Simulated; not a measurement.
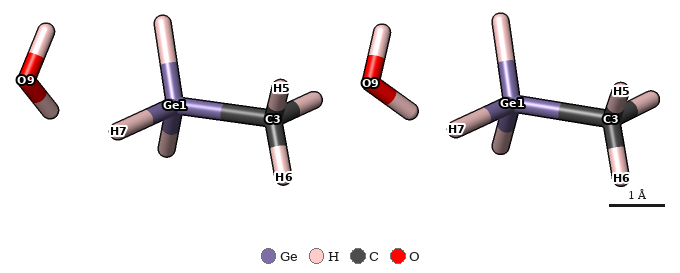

Two geometries of CH$_{8}$GeO, drawn at one scale. One is the start of a relaxation, the other its converged end. Style: stick. Shown at a tilt.

The calculation used an electronic-structure code, RKS LDA/def2-mTZVP. Set-up: no spin polarisation; force threshold 0.03 eV/Å; at most 50 steps.

Q: Which geometry has the lower energy?

A: The left one is the relaxed one. The run was meant to prepare an end point of a later path (reaction) calculation, from a guessed geometry; whether the relaxed structure still is that end point isn't judged here. After 11 accepted moves (13 points after the start) the energy has fallen by 2.32 kJ/mol. Largest force component: 0.51 eV/Å at the start, 0.024 eV/Å at the end. The line search rejected the trial steps at points 2, 5 of the run, counted from 0. The forces were under the threshold at step 6 (counted from 0), but the run went on from there. An H atom moves most after the best rigid fit: 0.41 Å. By element the largest moves are H 0.41 Å, O 0.10 Å, Ge 0.07 Å, C 0.06 Å. Near-neighbour distances that change, for instance: H–O 0.992 → 0.977 Å, Ge–H 1.551 → 1.547 Å. Cost: 18 s on 2 threads of Arm Neoverse V1, on a shared host, peak memory 0.13 GiB.
